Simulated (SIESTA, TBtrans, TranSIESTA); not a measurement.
# 1,2-ethanediamine between two Cu chains: electron transport, part 4 of 6

How does 1,2-ethanediamine between two Cu chains carry current as the voltage rises? The current runs along the third cell vector; the first and last atoms are layers of the leads.

SIESTA 5.4.2, TranSIESTA 5.4.2 and TBtrans 5.4.2; LDA, numerical atomic orbitals (DZP), PseudoDojo norm-conserving files converted to PSML; Green functions with half-infinite leads (the session's first sound run).

So far, transmission at the Fermi level: step 4 (T(E) at 0 V) 0.0169; step 6 (bias 0.25 V) 0.0143. Also open channels of the lead: step 4 1.000.

### 8. Transmission and current under bias, bias 0.5 V

This step: LDA, numerical atomic orbitals (DZP), PseudoDojo norm-conserving files converted to PSML; open system by non-equilibrium Green functions (TBtrans 5.4.2).

TBT.fdf reads:

```
TS.Voltage 0.5 eV
%block TBT.k
  1 0 0 0.0
  0 1 0 0.0
  0 0 1 0.0
%endblock TBT.k
%block TBT.Contour.line
  from -2.0125 eV to 2.0125 eV
  delta 0.025 eV
  method mid-rule
%endblock TBT.Contour.line
TBT.T.Bulk true
TBT.DOS.Gf true
TBT.T.Eig 3
TBT.Elecs.Eta 0.0001 eV
TBT.DOS.A true
TBT.Current.Orb true
%include DEV.fdf
```

Run with:

```console
$ OMP_NUM_THREADS=1 mpirun -n 4 tbtrans TBT.fdf > main.tbt0.5.out
```

The log of the run:

```text
[set-up: chosen lines alone; mixer, timer, moment and ruler lines and repeats of a warning are left out throughout]
                           *  WELCOME TO TBtrans  *
reinit: Reading from file TBT.fdf
reinit: System Label: DEV
tbt: Number of transport k-points = 1
tbt: Electronic temperature (reference)             =  300.0000 K
tbt: Voltage                                        =    0.5000 Volts
tbt:           >> Electrodes <<
tbt: >> Left
tbt:   Chemical shift                               =    0.250000 eV
tbt:   Electronic temperature                       =  300.000000 K
[...]
tbt:   Electronic temperature                       =  300.000000 K
tbt:   Electrode self-energy imaginary Eta          =  0.1000E-03 eV
ts:              >> TBtrans contour <<
 Left principal cell is perfect!
 Right principal cell is perfect!
Region (16): [A]-device
  [ 5 -- 20 ]
  [ 1 -- 4 ]
  [ 5 -- 6 ]
  [ 21 -- 24 ]
  [ 19 -- 20 ]
Region (4): [TRI] device region
tbt: [memory] sum of electrode and sparse: 1.521 MB
tbt: Estimated file size of DEV.TBT.nc: 11.586 MB
[...]
Currents (ensure entire Fermi function window):
Left -> Right, V [V] / I [A]: 0.500000     V / 0.269762E-06 A
Left -> Right, V [V] / P [W]: 0.500000     V / -.709205E-07 W
```

Run time: 3.9 s. Hardware: 4 MPI ranks of Intel Xeon Platinum 8375C at 2.90GHz (Ice Lake), shared host; peak memory 0.22 GiB.

One spin; bias 0.5 V. Transmission against energy, zero at the mean Fermi level:

```csv
energy (eV),transmission
-2.0000,0.0298
-1.7500,0.00302
-1.5500,0.247
-1.5000,0.106
-1.2500,0.0180
-1.0500,0.0392
-1.0000,0.0198
-0.7500,0.0191
-0.5000,0.0185
-0.2500,0.0167
0.0000,0.0134
0.2500,0.0129
0.5000,0.0111
0.7500,0.0106
1.0000,0.0108
1.2500,0.0118
1.5000,0.0140
1.7500,0.0183
2.0000,0.0276
```

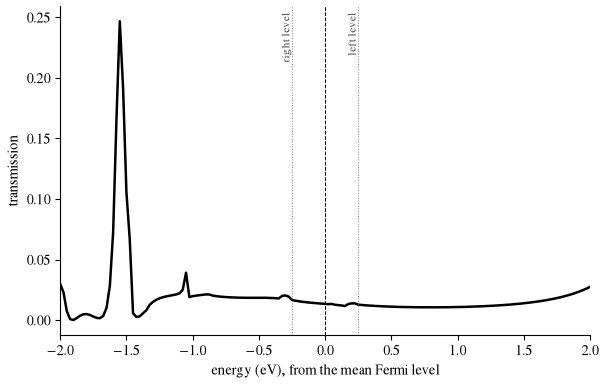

Transmission against energy.

The current is 0.540 μA for both spins, so I/V is 0.0139 G0. TBtrans prints one spin, half of that.

### 9. Self-consistent junction under bias, bias 0.75 V

This step: LDA, numerical atomic orbitals (DZP), PseudoDojo norm-conserving files converted to PSML; open system by non-equilibrium Green functions (TranSIESTA 5.4.2).

The bias moves on to 0.75 V from the last converged density.

DEV.fdf reads:

```
SystemLabel DEV
NumberOfAtoms 24
NumberOfSpecies 4
%block ChemicalSpeciesLabel
  1 29 Cu
  2 7 N
  3 1 H
  4 6 C
%endblock ChemicalSpeciesLabel
LatticeConstant 1.0 Ang
%block LatticeVectors
  9.047603 0.000000 0.000000
  0.000000 9.000000 0.000000
  0.000000 0.000000 32.553994
%endblock LatticeVectors
AtomicCoordinatesFormat Ang
%block AtomicCoordinatesAndAtomicSpecies
  4.523802 4.500000 1.150000 1
  4.523802 4.500000 3.450000 1
  4.523802 4.500000 5.750000 1
  4.523802 4.500000 8.050000 1
  4.523802 4.500000 10.350000 1
  4.523802 4.500000 12.650000 1
  3.857497 4.500000 14.503898 2
  3.250004 5.313600 14.599760 3
  3.250012 3.686393 14.599765 3
  5.488308 5.381605 15.463606 3
  5.488312 3.618414 15.463616 3
  4.847592 4.500009 15.578552 4
  4.200017 4.500018 16.975442 4
  3.559313 5.381623 17.090381 3
  3.559286 3.618433 17.090383 3
  5.797594 3.686398 17.954230 3
  5.797603 5.313607 17.954242 3
  5.190110 4.500005 18.050097 2
  4.523802 4.500000 19.903994 1
  4.523802 4.500000 22.203994 1
  4.523802 4.500000 24.503994 1
  4.523802 4.500000 26.803994 1
  4.523802 4.500000 29.103994 1
  4.523802 4.500000 31.403994 1
%endblock AtomicCoordinatesAndAtomicSpecies
XC.Functional LDA
XC.Authors PW92
PAO.BasisSize DZP
PAO.EnergyShift 0.01 Ry
PAO.SplitNorm 0.15
Mesh.Cutoff 300 Ry
ElectronicTemperature 300 K
Spin non-polarized
MaxSCFIterations 120
SCF.MustConverge true
SCF.DM.Tolerance 0.002
SCF.H.Tolerance 0.03 eV
TS.SCF.DM.Tolerance 0.0001
TS.SCF.H.Tolerance 3.675e-04 Ry
SCF.Mixer.Method Pulay
SCF.Mixer.Weight 0.1
SCF.Mixer.History 4
WriteMullikenPop 1
%block kgrid.MonkhorstPack
  1 0 0 0.0
  0 1 0 0.0
  0 0 5 0.0
%endblock kgrid.MonkhorstPack
%block TS.Elecs
  Left
  Right
%endblock TS.Elecs
%block TS.Elec.Left
  HS ELEC.TSHS
  chemical-potential Left
  semi-inf-direction -A3
  electrode-position 1
  bulk true
  Eta 0.0001 eV
  Out-of-core true
  tbt.Out-of-core false
%endblock TS.Elec.Left
%block TS.Elec.Right
  HS ELEC.TSHS
  chemical-potential Right
  semi-inf-direction +A3
  electrode-position end -1
  bulk true
  Eta 0.0001 eV
  Out-of-core true
  tbt.Out-of-core false
%endblock TS.Elec.Right
%block TS.ChemPots
  Left
  Right
%endblock TS.ChemPots
%block TS.ChemPot.Left
  mu V/2
  contour.eq
    begin
      C-Left
      T-Left
    end
%endblock TS.ChemPot.Left
%block TS.Contour.C-Left
  part circle
  from -130.0 eV + V/2 to -10 kT + V/2
  points 40
  method g-legendre
%endblock TS.Contour.C-Left
%block TS.Contour.T-Left
  part tail
  from prev to inf
  points 10
  method g-fermi
%endblock TS.Contour.T-Left
%block TS.ChemPot.Right
  mu -V/2
  contour.eq
    begin
      C-Right
      T-Right
    end
%endblock TS.ChemPot.Right
%block TS.Contour.C-Right
  part circle
  from -130.0 eV - V/2 to -10 kT - V/2
  points 40
  method g-legendre
%endblock TS.Contour.C-Right
%block TS.Contour.T-Right
  part tail
  from prev to inf
  points 10
  method g-fermi
%endblock TS.Contour.T-Right
TS.Elecs.Neglect.Principal true
TS.Contours.Eq.Pole 2.5 eV
%block TS.Contours.nEq
  neq
%endblock TS.Contours.nEq
%block TS.Contour.nEq.neq
  part line
  from -|V|/2 - 5 kT to |V|/2 + 5 kT
  delta 0.02 eV
  method mid-rule
%endblock TS.Contour.nEq.neq
SaveElectrostaticPotential true
DM.UseSaveDM true
SolutionMethod transiesta
TS.Voltage 0.75 eV
TS.SCF.dQ.Converge false
TS.Contours.nEq.Eta 0.005 eV
```

Run with:

```console
$ OMP_NUM_THREADS=1 mpirun -n 4 siesta DEV.fdf > main.scf0.75.out
```

The log of the run:

```text
[...]
initatomlists: Number of atoms, orbitals, and projectors:     24   320   288
siesta: k-grid: Number of k-points = 3
ts: Voltage                                         =    0.7500 Volts
Attempting to read DM, EDM from TSDE file... Succeeded...
InitMesh: MESH = 96 x 96 x 360 = 3317760
[...]
iscf     Eharris(eV)        E_KS(eV)     FreeEng(eV)     dDmax    Ef(eV) dHmax(eV)
[...]
ts-scf:    8   -74502.628937   -74502.613082   -74502.613082  0.000895 -4.338962  0.027530
ts-q:   101.493    75.632     0.420    75.632     0.419  0.322E-01
[...]
ts-q:   101.493    75.632     0.420    75.632     0.419  0.321E-01
ts-scf:   11   -74502.609248   -74502.608883   -74502.608883  0.000027 -4.338962  0.001668
[...]
SCF Convergence by DM+H criterion
max |DM_out - DM_in|         :     0.0000272658
max |H_out - H_in|      (eV) :     0.0016678098
     Q(TS) - Q(dev)          :     0.0321153983
SCF cycle converged after 11 iterations
Total charge                  [Q]  :    254.03212
Excess charge                [dQ]  :  3.21154E-02
siesta:         Total =  -62824.945293
siesta:         Fermi =      -4.338962
dhscf: Vacuum level (max, mean) =    0.467613   -0.584395 eV
Job completed
```

Elapsed: 25 s, on 4 MPI ranks; peak memory 1.2 GiB.

Electrostatic, mean over the points within 1.5 Å of the atoms' projections. Potential energy less that at 0 V, bias 0.75 V against z:

```
z (Å)  potential energy less that at 0 V, bias 0.75 V (eV)
    0                                                0.375
    2                                                0.365
    4                                                0.356
    6                                                0.349
    8                                                0.352
   10                                                0.337
   12                                                0.317
   14                                                0.188
   16                                               0.0306
   18                                               -0.130
   20                                               -0.286
   22                                               -0.336
   24                                               -0.350
   26                                               -0.348
   28                                               -0.354
   30                                               -0.364
   32                                               -0.374
```

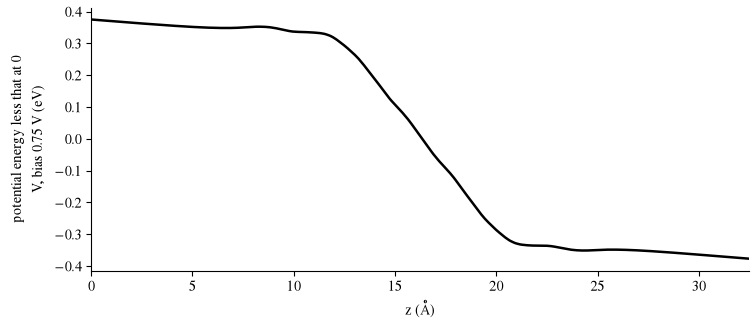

Potential energy less that at 0 V, bias 0.75 V against z.

The open region is not held to a fixed charge; it ends 0.032 electron over neutrality, which can shift levels.

### 10. Transmission and current under bias, bias 0.75 V

This step: LDA, numerical atomic orbitals (DZP), PseudoDojo norm-conserving files converted to PSML; open system by non-equilibrium Green functions (TBtrans 5.4.2).

Edit TBT.fdf of step 8 so:

```diff
@@ -1,2 +1,2 @@
-TS.Voltage 0.5 eV
+TS.Voltage 0.75 eV
 %block TBT.k
```

Run with:

```console
$ OMP_NUM_THREADS=1 mpirun -n 4 tbtrans TBT.fdf > main.tbt0.75.out
```

The log of the run:

```text
[set-up: chosen lines alone; mixer, timer, moment and ruler lines and repeats of a warning are left out throughout]
                           *  WELCOME TO TBtrans  *
reinit: Reading from file TBT.fdf
reinit: System Label: DEV
tbt: Number of transport k-points = 1
tbt: Electronic temperature (reference)             =  300.0000 K
tbt: Voltage                                        =    0.7500 Volts
tbt:           >> Electrodes <<
tbt: >> Left
tbt:   Chemical shift                               =    0.375000 eV
tbt:   Electronic temperature                       =  300.000000 K
[...]
tbt:   Electronic temperature                       =  300.000000 K
tbt:   Electrode self-energy imaginary Eta          =  0.1000E-03 eV
ts:              >> TBtrans contour <<
 Left principal cell is perfect!
 Right principal cell is perfect!
Region (16): [A]-device
  [ 5 -- 20 ]
  [ 1 -- 4 ]
  [ 5 -- 6 ]
  [ 21 -- 24 ]
  [ 19 -- 20 ]
Region (4): [TRI] device region
tbt: [memory] sum of electrode and sparse: 1.521 MB
tbt: Estimated file size of DEV.TBT.nc: 11.586 MB
[...]
Currents (ensure entire Fermi function window):
Left -> Right, V [V] / I [A]: 0.750000     V / 0.375830E-06 A
Left -> Right, V [V] / P [W]: 0.750000     V / -.150071E-06 W
```

It took 3.8 s on 4 MPI ranks; peak memory 0.23 GiB.

One spin; bias 0.75 V. Table of transmission by energy, zero at the mean Fermi level:

```
energy (eV)  transmission
    -2.0000       0.00149
    -1.7500       0.00208
    -1.5000        0.0931
    -1.4500         0.273
    -1.2500       0.00801
    -1.0000        0.0211
    -0.9500         0.107
    -0.7500        0.0215
    -0.5000        0.0187
    -0.2500        0.0144
     0.0000        0.0124
     0.2500        0.0109
     0.5000        0.0113
     0.7500        0.0107
     1.0000        0.0108
     1.2500        0.0118
     1.5000        0.0139
     1.7500        0.0181
     2.0000        0.0273
```

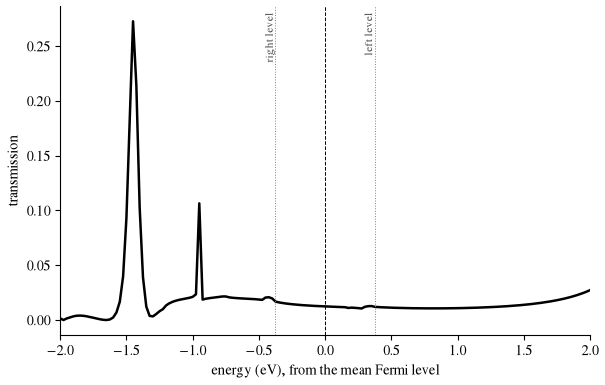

Transmission against energy.

The current is 0.752 μA for both spins, so I/V is 0.0129 G0. TBtrans prints one spin, half of that.

### 11. Transmission and current under bias, bias 1 V

The self-consistent run for this step, of the same form as before, is left out; it ended after 16 cycles with 0.032 electron out of balance.

Edit TBT.fdf of step 10 so:

```diff
@@ -1,2 +1,2 @@
-TS.Voltage 0.75 eV
+TS.Voltage 1.0 eV
 %block TBT.k
```

Run with:

```console
$ OMP_NUM_THREADS=1 mpirun -n 4 tbtrans TBT.fdf > main.tbt1.out
```

The log of the run:

```text
[set-up: chosen lines alone; mixer, timer, moment and ruler lines and repeats of a warning are left out throughout]
                           *  WELCOME TO TBtrans  *
reinit: Reading from file TBT.fdf
reinit: System Label: DEV
tbt: Number of transport k-points = 1
tbt: Electronic temperature (reference)             =  300.0000 K
tbt: Voltage                                        =    1.0000 Volts
tbt:           >> Electrodes <<
tbt: >> Left
tbt:   Chemical shift                               =    0.500000 eV
tbt:   Electronic temperature                       =  300.000000 K
[...]
tbt:   Electronic temperature                       =  300.000000 K
tbt:   Electrode self-energy imaginary Eta          =  0.1000E-03 eV
ts:              >> TBtrans contour <<
 Left principal cell is perfect!
 Right principal cell is perfect!
Region (16): [A]-device
  [ 5 -- 20 ]
  [ 1 -- 4 ]
  [ 5 -- 6 ]
  [ 21 -- 24 ]
  [ 19 -- 20 ]
Region (4): [TRI] device region
tbt: [memory] sum of electrode and sparse: 1.521 MB
tbt: Estimated file size of DEV.TBT.nc: 11.586 MB
[...]
Currents (ensure entire Fermi function window):
Left -> Right, V [V] / I [A]:  1.00000     V / 0.479216E-06 A
Left -> Right, V [V] / P [W]:  1.00000     V / -.259422E-06 W
```

The job ended after 3 s (4 MPI ranks; peak memory 0.23 GiB).

One spin; bias 1 V. Transmission against energy, zero at the mean Fermi level:

```
energy (eV)  transmission
    -2.0000       0.00329
    -1.7500       0.00340
    -1.5000       0.00439
    -1.3500         0.253
    -1.2500        0.0134
    -1.0000        0.0181
    -0.8500        0.0890
    -0.7500        0.0208
    -0.5000        0.0180
    -0.2500        0.0132
     0.0000        0.0116
     0.2500        0.0108
     0.5000        0.0114
     0.7500        0.0107
     1.0000        0.0108
     1.2500        0.0117
     1.5000        0.0137
     1.7500        0.0179
     2.0000        0.0269
```

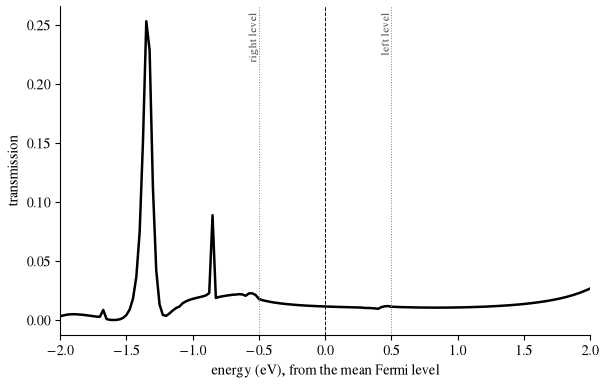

Transmission, plotted against energy.

The current is 0.958 μA for both spins, so I/V is 0.0124 G0. TBtrans prints one spin, half of that.

### 12. Transmission and current under bias, bias 1.25 V

The self-consistent run for this step, of the same form as before, is left out; it ended after 11 cycles with 0.033 electron out of balance.

Edit TBT.fdf of step 11 so:

```diff
@@ -1,2 +1,2 @@
-TS.Voltage 1.0 eV
+TS.Voltage 1.25 eV
 %block TBT.k
```

Run with:

```console
$ OMP_NUM_THREADS=1 mpirun -n 4 tbtrans TBT.fdf > main.tbt1.25.out
```

The log of the run:

```text
[set-up: chosen lines alone; mixer, timer, moment and ruler lines and repeats of a warning are left out throughout]
                           *  WELCOME TO TBtrans  *
reinit: Reading from file TBT.fdf
reinit: System Label: DEV
tbt: Number of transport k-points = 1
tbt: Electronic temperature (reference)             =  300.0000 K
tbt: Voltage                                        =    1.2500 Volts
tbt:           >> Electrodes <<
tbt: >> Left
tbt:   Chemical shift                               =    0.625000 eV
tbt:   Electronic temperature                       =  300.000000 K
[...]
tbt:   Electronic temperature                       =  300.000000 K
tbt:   Electrode self-energy imaginary Eta          =  0.1000E-03 eV
ts:              >> TBtrans contour <<
 Left principal cell is perfect!
 Right principal cell is perfect!
Region (16): [A]-device
  [ 5 -- 20 ]
  [ 1 -- 4 ]
  [ 5 -- 6 ]
  [ 21 -- 24 ]
  [ 19 -- 20 ]
Region (4): [TRI] device region
tbt: [memory] sum of electrode and sparse: 1.521 MB
tbt: Estimated file size of DEV.TBT.nc: 11.586 MB
[...]
Currents (ensure entire Fermi function window):
Left -> Right, V [V] / I [A]:  1.25000     V / 0.594227E-06 A
Left -> Right, V [V] / P [W]:  1.25000     V / -.415185E-06 W
```

Elapsed: 3.1 s, on 4 MPI ranks; peak memory 0.23 GiB.

One spin; bias 1.25 V. The transmission by energy, zero at the mean Fermi level:

| energy (eV) | transmission |
| --- | --- |
| -2.0000 | 0.00560 |
| -1.7500 | 0.00336 |
| -1.5000 | 3.1e-4 |
| -1.2500 | 0.246 |
| -1.0000 | 0.0124 |
| -0.7500 | 0.108 |
| -0.5000 | 0.0173 |
| -0.2500 | 0.0125 |
| 0.0000 | 0.0110 |
| 0.2500 | 0.0103 |
| 0.5000 | 0.00934 |
| 0.7500 | 0.0107 |
| 1.0000 | 0.0108 |
| 1.2500 | 0.0116 |
| 1.5000 | 0.0135 |
| 1.7500 | 0.0175 |
| 2.0000 | 0.0263 |

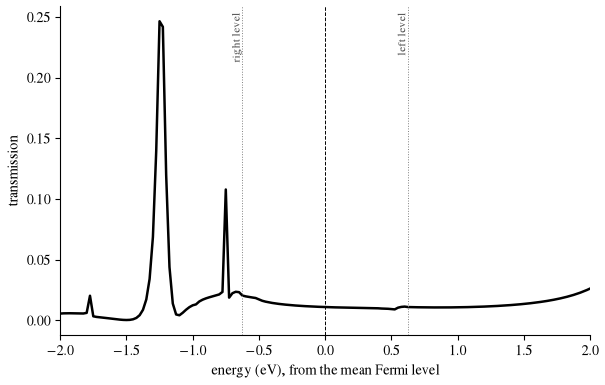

Transmission against energy.

The current is 1.19 μA for both spins, so I/V is 0.0123 G0. TBtrans prints one spin, half of that. By hand: Landauer's sum over the window from -0.625 to 0.625 eV: T at five even points is 0.0205, 0.0131, 0.0110, 0.0102, 0.0110, Simpson's rule gives a mean of 0.0122, and I ≈ 77.48 µS × 0.0122 × 1.25 V = 1.18 μA, with sharp Fermi edges.

### 13. The open system under bias, bias 1.5 V

This step: LDA, numerical atomic orbitals (DZP), PseudoDojo norm-conserving files converted to PSML; open system by non-equilibrium Green functions (TranSIESTA 5.4.2).

The bias moves on to 1.5 V from the last converged density.

Edit DEV.fdf of step 9 so:

```diff
@@ -147,3 +147,3 @@
 SolutionMethod transiesta
-TS.Voltage 0.75 eV
+TS.Voltage 1.5 eV
 TS.SCF.dQ.Converge false
```

Run with:

```console
$ OMP_NUM_THREADS=1 mpirun -n 4 siesta DEV.fdf > main.scf1.5.out
```

The log of the run:

```text
[...]
initatomlists: Number of atoms, orbitals, and projectors:     24   320   288
siesta: k-grid: Number of k-points = 3
ts: Voltage                                         =    1.5000 Volts
Attempting to read DM, EDM from TSDE file... Succeeded...
InitMesh: MESH = 96 x 96 x 360 = 3317760
[...]
iscf     Eharris(eV)        E_KS(eV)     FreeEng(eV)     dDmax    Ef(eV) dHmax(eV)
[...]
ts-scf:   16   -74502.503413   -74502.502983   -74502.502983  0.000617 -4.338962  0.000858
ts-q:   101.493    75.632     0.421    75.632     0.419  0.322E-01
[...]
ts-q:   101.493    75.632     0.421    75.632     0.419  0.322E-01
ts-scf:   19   -74502.502790   -74502.502771   -74502.502771  0.000092 -4.338962  0.000423
[...]
SCF Convergence by DM+H criterion
max |DM_out - DM_in|         :     0.0000922041
max |H_out - H_in|      (eV) :     0.0004229435
     Q(TS) - Q(dev)          :     0.0322410229
SCF cycle converged after 19 iterations
Total charge                  [Q]  :    254.03224
Excess charge                [dQ]  :  3.22410E-02
siesta:         Total =  -62824.839181
siesta:         Fermi =      -4.338962
dhscf: Vacuum level (max, mean) =    0.842615   -0.584305 eV
Job completed
```

The job ended after 29 s (4 MPI ranks; peak memory 1.2 GiB).

Electrostatic, mean over the points within 1.5 Å of the atoms' projections. Table of potential energy less that at 0 V, bias 1.5 V by z:

```
z (Å)  potential energy less that at 0 V, bias 1.5 V (eV)
  0.0                                               0.750
  2.5                                               0.725
  5.0                                               0.703
  7.5                                               0.699
 10.0                                               0.667
 12.5                                               0.559
 15.0                                               0.208
 17.5                                              -0.186
 20.0                                              -0.573
 22.5                                              -0.675
 25.0                                              -0.699
 27.5                                              -0.705
 30.0                                              -0.728
```

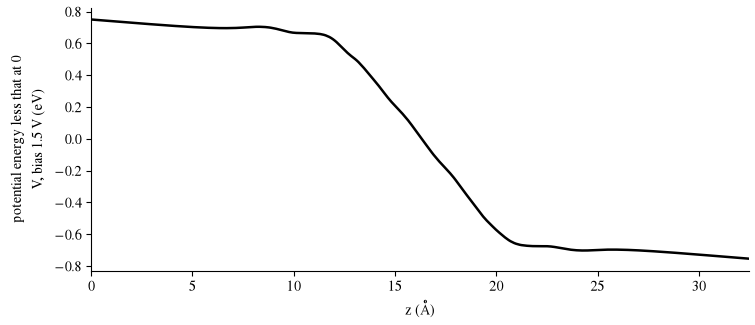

Potential energy less that at 0 V, bias 1.5 V, plotted against z.

The open region is not held to a fixed charge; it ends 0.032 electron over neutrality, which can shift levels.

[end of part 4 of 6]

[Logs are printed without paths, hosts, clocks, repeated set-up lines and the standing remarks that a program may print on its own settings, such as how far it seeks lower states.]

[Hosts, paths, dates, database ids (printed as entryN), source tags and the programs' standing remarks are cut or masked in the printed files.]

[The hand estimate by Mott's formula is printed only where it lies within 25 % of the full integral.]
